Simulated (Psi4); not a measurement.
**Property calculation, with input and output: NaRb**

System: NaRb, SMILES [Na][Rb].
Method: r2SCAN/def2-TZVPPD, RKS, core potentials def2 (Psi4 1.11).

The geometry comes from this level: PBE0-D4/def2-TZVP.

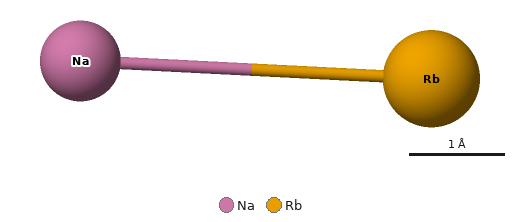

Fig. 1: The structure as given in the input (ball-and-stick view, seen at an oblique angle). Sticks mark near contacts.

Input file (input.dat):
```
memory 1600 mb

molecule geom {
  0 1
  Na     0.00000000     0.00000000    -0.39877001
  Rb     0.00000000     0.00000000     6.59344342
  units au
  symmetry c1
}

set basis def2-TZVPPD
set reference rks
set puream true
set scf_type pk
set dft_radial_points 99
set dft_spherical_points 590

E, wfn = energy("r2scan", return_wfn=True)
oeprop(wfn, "DIPOLE", "QUADRUPOLE", "MULLIKEN_CHARGES", "LOWDIN_CHARGES", title="R2SCAN")
print_variables()
```

Machine: 1 thread of Intel Xeon @ 2.70GHz, 189 GiB of memory available, shared host.

Run as:
```bash
psi4 -i input.dat -o output.dat -n 1
```

What the program printed:
```
Psi4 1.11 release

   => Loading Basis Set <=

    Name: DEF2-TZVPPD
    Role: ORBITAL
    Keyword: BASIS

    !!!  WARNING: ECP capability is in beta. Please check occupations closely.  !!!

         ---------------------------------------------------------
                                   SCF
                              RKS Reference
                        1 Threads,   1525 MiB Core
         ---------------------------------------------------------

  ==> Geometry <==

    Molecular point group: c1
    Full point group: C_inf_v

    Geometry (in Bohr), charge = 0, multiplicity = 1:

       Center              X                  Y                   Z               Mass
    ------------   -----------------  -----------------  -----------------  -----------------
         NA           0.000000000000     0.000000000000    -5.502435386139    22.989769282000
         RB           0.000000000000     0.000000000000     1.489778043861    84.911789737900

  Running in c1 symmetry.

  Rotational constants: A = ************  B =      0.06806  C =      0.06806 [cm^-1]
  Rotational constants: A = ************  B =   2040.37829  C =   2040.37829 [MHz]
  Nuclear repulsion =   14.158606711751933

  Charge       = 0
  Multiplicity = 1
  Electrons    = 20
  Nalpha       = 10
  Nbeta        = 10

  ==> Algorithm <==

  SCF Algorithm Type is PK.
  DIIS enabled.
  MOM disabled.
  Fractional occupation disabled.
  Guess Type is SAD.
  Energy threshold   = 1.00e-06
  Density threshold  = 1.00e-06
  Integral threshold = 1.00e-12

  ==> Primary Basis <==

  Basis Set: DEF2-TZVPPD
    Blend: DEF2-TZVPPD
    Number of shells: 27
    Number of basis functions: 75
    Number of Cartesian functions: 84
    Spherical Harmonics?: true
    Max angular momentum: 3

  Core potential: DEF2-TZVPPD
    Number of shells: 4
    Number of ECP primitives: 10
    Number of ECP core electrons: 28
    Max angular momentum: 3

  ==> DFT Potential <==

   => LibXC <=

    Version 7.1.2

   => Composite Functional: R2SCAN <=

    r2SCAN Meta-GGA XC Functional  (0.1021/acs.jpclett.0c02405)

    Deriv               =              1
    GGA                 =           TRUE
    Meta                =           TRUE

    Exchange Hybrid     =          FALSE
    MP2 Hybrid          =          FALSE

   => Exchange Functionals <=

    1.0000   XC_MGGA_X_R2SCAN

   => Correlation Functionals <=

    1.0000   XC_MGGA_C_R2SCAN

   => LibXC Density Thresholds  <==

    XC_MGGA_C_R2SCAN:  1.00E-15
    XC_MGGA_X_R2SCAN:  1.00E-11

   => Molecular Quadrature <=

    Radial Scheme          =       TREUTLER
    Pruning Scheme         =           NONE
    Nuclear Scheme         =       TREUTLER

    Blocking Scheme        =         OCTREE
    BS radius alpha        =              1
    Pruning alpha          =              1
    Radial Points          =             99
    Spherical Points       =            590
    Total Points           =         111710
    Total Blocks           =           1115
    Max Points             =            256
    Max Functions          =             73
    Weights Tolerance      =       1.00E-15

  ==> Integral Setup <==

  Using in-core PK algorithm.
   Calculation information:
      Number of atoms:                   2
      Number of AO shells:              27
      Number of primitives:             44
      Number of atomic orbitals:        84
      Number of basis functions:        75

      Integral cutoff                 1.00e-12
      Number of threads:                 1

  Performing in-core PK
  Using 8125350 doubles for integral storage.
  We computed 67296 shell quartets total.
  Whereas there are 71631 unique shell quartets.

  ==> DiskJK: Disk-Based J/K Matrices <==

    J tasked:                  Yes
    K tasked:                   No
    wK tasked:                  No
    Memory [MiB]:              674
    Schwarz Cutoff:          1E-12

  Cached 100.0% of DFT collocation blocks in 0.459 [GiB].

  Minimum eigenvalue in the overlap matrix is 1.3538743314E-03.
  Reciprocal condition number of the overlap matrix is 3.2280023455E-04.
    Using symmetric orthogonalization.

  ==> Pre-Iterations <==

  SCF Guess: Superposition of Atomic Densities via on-the-fly atomic UHF (no occupation information).

   -------------------------
    Irrep   Nso     Nmo
   -------------------------
     A         75      75
   -------------------------
    Total      75      75
   -------------------------

  ==> Iterations <==

                        Total Energy        Delta E     RMS |[F,P]|

   @RKS iter SAD:  -185.85384191625602   -1.85854e+02   0.00000e+00
   @RKS iter   1:  -186.30500746767854   -4.51166e-01   3.18334e-03 DIIS/ADIIS
   @RKS iter   2:  -186.32851319564617   -2.35057e-02   2.42976e-03 DIIS/ADIIS
   @RKS iter   3:  -186.35483832018042   -2.63251e-02   3.66603e-04 DIIS/ADIIS
   @RKS iter   4:  -186.35636141499521   -1.52309e-03   2.84156e-04 DIIS/ADIIS
   @RKS iter   5:  -186.35746753890001   -1.10612e-03   2.63288e-05 DIIS
   @RKS iter   6:  -186.35747689548717   -9.35659e-06   9.45257e-06 DIIS
   @RKS iter   7:  -186.35747760642582   -7.10939e-07   3.78695e-06 DIIS
   @RKS iter   8:  -186.35747778971773   -1.83292e-07   8.81952e-07 DIIS
  Energy and wave function converged.

  ==> Post-Iterations <==

   Electrons on quadrature grid:
      Ntotal   =   20.0000001771 ; deviation = 1.771e-07

    Orbital Energies [Eh]
    ---------------------

    Doubly Occupied:

       1A    -38.210527     2A     -2.139424     3A     -1.231647
       4A     -1.060193     5A     -1.060035     6A     -1.060035
       7A     -0.610640     8A     -0.610640     9A     -0.609236
      10A     -0.098635

    Virtual:

      11A     -0.054456    12A     -0.028230    13A     -0.028230
      14A     -0.008582    15A      0.007147    16A      0.007147
      17A      0.020544    18A      0.030068    19A      0.030071
      20A      0.047752    21A      0.047752    22A      0.050949
      23A      0.061078    24A      0.070711    25A      0.070711
      26A      0.081079    27A      0.087589    28A      0.093589
      29A      0.093589    30A      0.095586    31A      0.095589
      32A      0.111431    33A      0.111431    34A      0.132726
      35A      0.139710    36A      0.205801    37A      0.205801
      38A      0.211784    39A      0.211784    40A      0.235068
      41A      0.261688    42A      0.261688    43A      0.296510
      44A      0.327910    45A      0.327922    46A      0.331084
      47A      0.331084    48A      0.383879    49A      0.584513
      50A      0.584513    51A      0.606674    52A      0.707233
      53A      1.088129    54A      1.088149    55A      1.112196
      56A      1.112196    57A      1.155192    58A      1.254984
      59A      1.254984    60A      1.311051    61A      1.875227
      62A      1.875227    63A      1.876295    64A      1.876296
      65A      1.878800    66A      1.878800    67A      1.887616
      68A      3.535055    69A      5.718218    70A      5.718229
      71A      5.728798    72A      5.728798    73A      5.749797
      74A     13.089271    75A     39.288891

    Final Occupation by Irrep:
              A
    DOCC [    10 ]
    NA   [    10 ]
    NB   [    10 ]

  @RKS Final Energy:  -186.35747778971773

   => Energetics <=

    Nuclear Repulsion Energy =             14.1586067117519327
    One-Electron Energy =                -296.0139998680491544
    Two-Electron Energy =                 113.6054378079414846
    DFT Exchange-Correlation Energy =     -18.1075224413619935
    Empirical Dispersion Energy =           0.0000000000000000
    VV10 Nonlocal Energy =                  0.0000000000000000
    Total Energy =                       -186.3574777897177341

Computation Completed

Properties will be evaluated at   0.000000,   0.000000,   0.000000 [a0]

Properties computed using the SCF density matrix

 Multipole Moments:

 ------------------------------------------------------------------------------------
     Multipole            Electronic (a.u.)      Nuclear  (a.u.)        Total (a.u.)
 ------------------------------------------------------------------------------------

 L = 1.  Multiply by 2.5417464519 to convert [e a0] to [Debye]
 Dipole X            :         -0.0000000            0.0000000           -0.0000000
 Dipole Y            :         -0.0000000            0.0000000           -0.0000000
 Dipole Z            :         48.5603990          -47.1187869            1.4416121
 Magnitude           :                                                    1.4416121

 ------------------------------------------------------------------------------------

	total time  =          7 seconds =       0.12 minutes

Properties will be evaluated at   0.000000,   0.000000,   0.000000 [a0]

Properties computed using the R2SCAN density matrix

 Multipole Moments:

 ------------------------------------------------------------------------------------
     Multipole            Electronic (a.u.)      Nuclear  (a.u.)        Total (a.u.)
 ------------------------------------------------------------------------------------

 L = 1.  Multiply by 2.5417464519 to convert [e a0] to [Debye]
 Dipole X            :         -0.0000000            0.0000000           -0.0000000
 Dipole Y            :         -0.0000000            0.0000000           -0.0000000
 Dipole Z            :         48.5603990          -47.1187869            1.4416121
 Magnitude           :                                                    1.4416121

 L = 2.  Multiply by 1.3450342976 to convert [e a0^2] to [Debye ang]
 Quadrupole XX       :        -27.1018170            0.0000000          -27.1018170
 Quadrupole XY       :         -0.0000000            0.0000000           -0.0000000
 Quadrupole XZ       :          0.0000000            0.0000000            0.0000000
 Quadrupole YY       :        -27.1018169            0.0000000          -27.1018169
 Quadrupole YZ       :          0.0000000            0.0000000            0.0000000
 Quadrupole ZZ       :       -374.0524828          353.0196945          -21.0327882
 Traceless XX        :        115.6502219         -117.6732315           -2.0230096
 Traceless YY        :        115.6502220         -117.6732315           -2.0230095
 Traceless ZZ        :       -231.3004439          235.3464630            4.0460191

 ------------------------------------------------------------------------------------
  Mulliken Charges: (a.u.)
   Center  Symbol    Alpha    Beta     Spin     Total
       1    NA     5.55128  5.55128  0.00000 -0.10255
       2    RB     4.44872  4.44872  0.00000  0.10255

   Total alpha = 10.00000, Total beta = 10.00000, Total charge = -0.00000

  Lowdin Charges: (a.u.)
   Center  Symbol    Alpha    Beta     Spin     Total
       1    NA     5.52988  5.52988  0.00000 -0.05977
       2    RB     4.47012  4.47012  0.00000  0.05977

  Total alpha = 10.00000, Total beta = 10.00000, Total charge =  0.00000

  Variable Map:
  ----------------------------------------------------------------------------
  "CURRENT ENERGY"              =>    -186.357477789718
  "CURRENT REFERENCE ENERGY"    =>    -186.357477789718
  "DD SOLVATION ENERGY"         =>       0.000000000000
  "DFT FUNCTIONAL TOTAL ENERGY" =>    -186.357477789718
  "DFT TOTAL ENERGY"            =>    -186.357477789718
  "DFT VV10 ENERGY"             =>       0.000000000000
  "DFT XC ENERGY"               =>     -18.107522441362
  "GRID ELECTRONS ALPHA"        =>      10.000000088567
  "GRID ELECTRONS BETA"         =>      10.000000088567
  "GRID ELECTRONS TOTAL"        =>      20.000000177135
  "NUCLEAR REPULSION ENERGY"    =>      14.158606711752
  "ONE-ELECTRON ENERGY"         =>    -296.013999868049
  "PCM POLARIZATION ENERGY"     =>       0.000000000000
  "PE ENERGY"                   =>       0.000000000000
  "SCF ITERATION ENERGY"        =>    -186.357477789718
  "SCF ITERATIONS"              =>       8.000000000000
  "SCF TOTAL ENERGY"            =>    -186.357477789718
  "TWO-ELECTRON ENERGY"         =>     113.605437807941
  "XC GRID RADIAL POINTS"       =>      99.000000000000
  "XC GRID SPHERICAL POINTS"    =>     590.000000000000
  "XC GRID TOTAL POINTS"        =>  111710.000000000000

  Array Variable Map:
  ----------------------------------------------------------------------------
  "CURRENT DIPOLE"              =>      -0.000000008859 ... 1.441612141221 1 by 3
  "R2SCAN DIPOLE"               =>      -0.000000008859 ... 1.441612141221 1 by 3
  "R2SCAN QUADRUPOLE"           =>     -27.101816962369 ... -21.032788215146 1 by 6
  "SCF DIPOLE"                  =>      -0.000000008859 ... 1.441612141221 1 by 3
  "SCF TOTAL ENERGIES"          =>    -185.853841916256 ... -186.357477789718 1 by 9

    Psi4 run time: 0:00:07.33
```

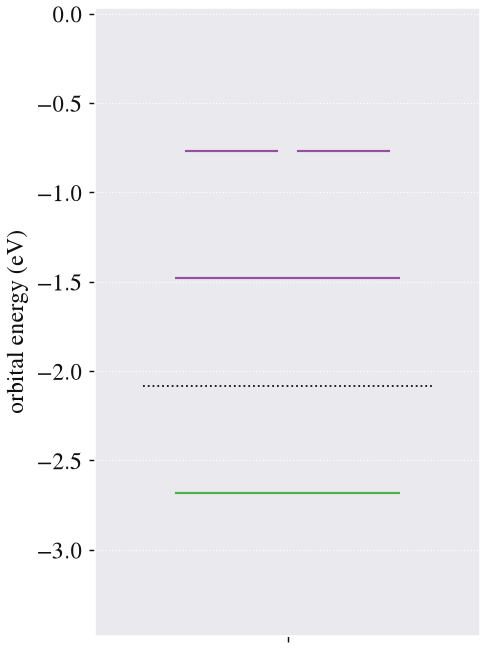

Fig. 2: Orbital energies near the frontier; the dotted line parts filled from empty levels, and levels within 0.02 eV of each other stand side by side. Highest filled −2.68 eV, lowest empty −1.48 eV, 1.20 eV apart.

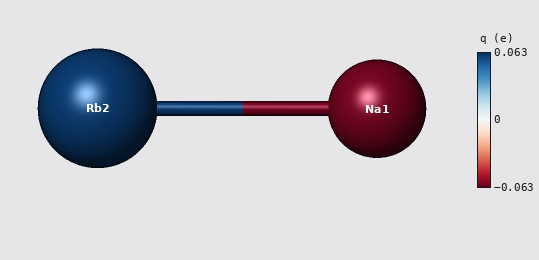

Fig. 3: Löwdin charges, as the colour of each atom (ball-and-stick view, seen on its broad side; atoms are numbered from 1 in the order of the input). By element: Na −0.06 and Rb +0.06 e.

Results in brief:

| quantity | value |
| --- | --- |
| outcome | converged |
| total energy | −186.357478 hartree |
| basis functions | 75 |
| HOMO | −2.68 eV |
| LUMO | −1.48 eV |
| dipole moment | 3.66 D |
| wall time | 9 s |
| peak memory | 0.76 GiB |
